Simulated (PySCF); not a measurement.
# C4H6O (Cyclobutanone): levels of theory compared

Aim: a comparison of 6 runs (BHLYP/def2-SVP, CAM-B3LYP/def2-SVP, M06-2X/def2-SVP, PBE0/def2-SVP, SVWN5/def2-SVP, CCSD(T)/def2-SVP) of C4H6O (Cyclobutanone). 

Program for the calculation: PySCF 2.14.0.

2 further runs of the same task are left out: 2 set aside as unsound or not needed.

### 1 The system as given

C4H6O has 11 atoms, charge 0, and is taken as a singlet. SMILES: `O=C1CCC1`. The coordinates come from a GFN2-xTB relaxation.

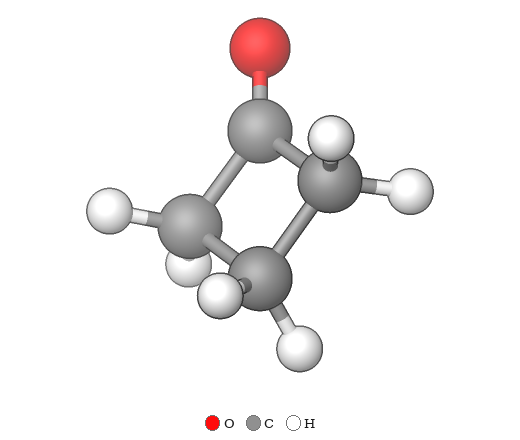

Viewed from a chosen angle; oxygen red, carbon grey, hydrogen white.

### 2 A single-point energy at BHLYP/def2-SVP (run 1)

The input, run.py:

```python
# Cyclobutanone
from pyscf import gto, dft

mol = gto.Mole()
mol.atom = '''
O     -2.128455     3.293188    -2.066869
C     -1.043507     1.613977    -1.013025
C      0.126914     1.330783     1.581531
C      0.894691    -1.384754     0.869236
C     -0.309934    -1.048269    -1.758995
H     -1.223295     1.503050     3.123831
H      1.678568     2.634448     1.934891
H      2.923803    -1.704741     0.831668
H      0.010979    -2.838973     2.020231
H      0.986550    -1.132362    -3.353999
H     -1.916315    -2.266349    -2.168536
'''
mol.verbose = 3
mol.unit = 'bohr'
mol.basis = 'def2-svp'
mol.max_memory = 1860
mol.build()

calc0 = dft.RKS(mol, xc='bhandhlyp')
calc0.conv_tol = 1e-10
calc0.grids.level = 5
calc0.kernel()
if not calc0.converged:
    calc0 = calc0.newton().run(calc0.mo_coeff, calc0.mo_occ)

energy = calc0.e_tot
print('E = %.10f Eh' % energy)
```

The run is started by

```console
$ OMP_NUM_THREADS=1 python run.py
```

The log of the run:

```text
converged SCF energy = -230.917281798751
E = -230.9172817988 Eh
```

Run time: 28 s. Hardware: 1 thread of Intel Xeon at 2.70GHz, shared host; peak memory 0.51 GiB.

### 3 The energy at CAM-B3LYP/def2-SVP (run 2)

The input, job.py:

```python
from pyscf import gto, dft

mol = gto.Mole()
mol.atom = [
    ('O', (-1.126330, 1.742680, -1.093740)),
    ('C', (-0.552200, 0.854080, -0.536070)),
    ('C', (0.067160, 0.704220, 0.836910)),
    ('C', (0.473450, -0.732780, 0.459980)),
    ('C', (-0.164010, -0.554720, -0.930820)),
    ('H', (-0.647340, 0.795380, 1.653060)),
    ('H', (0.888260, 1.394090, 1.023900)),
    ('H', (1.547210, -0.902110, 0.440100)),
    ('H', (0.005810, -1.502320, 1.069060)),
    ('H', (0.522060, -0.599220, -1.774860)),
    ('H', (-1.014070, -1.199300, -1.147540)),
]
mol.charge = 0
mol.verbose = 3
mol.basis = 'def2-svp'
mol.max_memory = 1860
mol.build()

ks = dft.RKS(mol)
ks.xc = 'cam-b3lyp'
ks.grids.level = 5
ks.conv_tol = 1e-10
ks.kernel()
if not ks.converged:
    ks = ks.newton().run(ks.mo_coeff, ks.mo_occ)

e_tot = ks.e_tot
print('E(%s) = %.9f' % ('CAM-B3LYP', e_tot))
```

The run is started by

```console
$ OMP_NUM_THREADS=1 python job.py
```

The log of the run:

```text
converged SCF energy = -230.938682264478
E(CAM-B3LYP) = -230.938682264
```

Wall time 45 s (1 thread of Intel Xeon at 2.70GHz, shared host); peak memory 0.51 GiB.

### 4 A single-point energy at M06-2X/def2-SVP (run 3)

The input, run.py:

```python
from pyscf import gto, dft

system = gto.M(
    atom='''
O   -1.126330   1.742680  -1.093740
C   -0.552200   0.854080  -0.536070
C    0.067160   0.704220   0.836910
C    0.473450  -0.732780   0.459980
C   -0.164010  -0.554720  -0.930820
H   -0.647340   0.795380   1.653060
H    0.888260   1.394090   1.023900
H    1.547210  -0.902110   0.440100
H    0.005810  -1.502320   1.069060
H    0.522060  -0.599220  -1.774860
H   -1.014070  -1.199300  -1.147540
''',
    basis='def2-svp',
    charge=0,
    max_memory=1860,
    verbose=3,
)

myscf = dft.RKS(system)
myscf.xc = 'm06-2x'
myscf.grids.level = 5
myscf.conv_tol = 1e-10
myscf.kernel()
if not myscf.converged:
    myscf = myscf.newton().run(myscf.mo_coeff, myscf.mo_occ)

etot = myscf.e_tot
print('Final energy', etot)
```

The run is started by

```console
$ OMP_NUM_THREADS=1 python run.py
```

The log of the run:

```text
converged SCF energy = -230.944484619169
Final energy -230.9444846191687
```

Run time: 50 s. Hardware: 1 thread of Intel Xeon at 2.70GHz, shared host; peak memory 0.57 GiB.

Runs 4 to 5 aren't shown in full; the table further down has their settings and results.

### 5 A single-point energy at CCSD(T)/def2-SVP (run 6)

The input, mol.xyz:

```xyz
11
C4H6O
O     -1.126330     1.742680    -1.093740
C     -0.552200     0.854080    -0.536070
C      0.067160     0.704220     0.836910
C      0.473450    -0.732780     0.459980
C     -0.164010    -0.554720    -0.930820
H     -0.647340     0.795380     1.653060
H      0.888260     1.394090     1.023900
H      1.547210    -0.902110     0.440100
H      0.005810    -1.502320     1.069060
H      0.522060    -0.599220    -1.774860
H     -1.014070    -1.199300    -1.147540
```

The input, input.py:

```python
from pyscf import gto, cc

mol = gto.M(
    atom='mol.xyz',
    basis='def2-svp',
    max_memory=1860,
    charge=0,
    verbose=4,
)

mf = mol.RHF()
mf.conv_tol = 1e-10
mf.kernel()
if not mf.converged:
    mf = mf.newton().run(mf.mo_coeff, mf.mo_occ)

mycc = cc.CCSD(mf, frozen=5)
mycc.kernel()
e_t = mycc.ccsd_t()
etot = mycc.e_tot + e_t
print(f'total energy: {etot:.8f} hartree')
```

The run is started by

```console
$ OMP_NUM_THREADS=1 python input.py
```

The log of the run:

```text
PySCF version 2.14.0

[... 67 lines left out ...]
converged SCF energy = -229.623410240865
[... 12 lines left out ...]
Init t2, MP2 energy = -230.343525865173  E_corr(MP2) -0.720115624307185
[... 12 lines left out ...]
CCSD converged
[... 2 lines left out ...]
total energy: -230.41127237 hartree
```

It took 53 s on 1 thread of Intel Xeon at 2.70GHz, shared host; peak memory 0.73 GiB.

### 6 All runs side by side

```csv
run,level,integration grid,frozen core orbitals,energy (Eh),dipole moment (D) of the reference,HOMO energy (eV),LUMO energy (eV),wall time
1,BHLYP/def2-SVP,5,–,-230.917282,2.95,-8.54,0.74,28 s
2,CAM-B3LYP/def2-SVP,5,–,-230.938682,2.78,-8.43,0.78,45 s
3,M06-2X/def2-SVP,5,–,-230.944485,2.81,-8.52,0.58,50 s
4,PBE0/def2-SVP,5,–,-230.793086,2.78,-7.04,-0.50,26 s
5,SVWN5/def2-SVP,5,–,-229.072555,2.67,-5.56,-1.77,15 s
6,CCSD(T)/def2-SVP,–,5,-230.411272,3.27,-10.94,3.64,53 s
```

### 7 Summary of results

```
                                          quantity          value
                               run 6: total energy  -230.41127 Eh
       run 6: dipole moment (Hartree–Fock density)         3.27 D
        run 6: HOMO energy (Hartree–Fock orbitals)      -10.94 eV
        run 6: LUMO energy (Hartree–Fock orbitals)        3.64 eV
      run 6: HOMO–LUMO gap (Hartree–Fock orbitals)       14.58 eV
run 6: correlation energy (5 core orbitals frozen)     -787.9 mEh
                             run 6: (T) correction     -25.47 mEh
                              run 6: T1 diagnostic          0.013
```

In words: Over runs 1, 2, 3, 4, 5 the dipole moment (its size) runs from 2.67 D (SVWN5/def2-SVP) to 2.95 D (BHLYP/def2-SVP). Over runs 1, 2, 3, 4, 5 the HOMO–LUMO gap runs from 3.79 eV (SVWN5/def2-SVP) to 9.28 eV (BHLYP/def2-SVP). Totals of different functionals can't be ranked against each other. All runs together took 3.6 min, the longest 53 s.
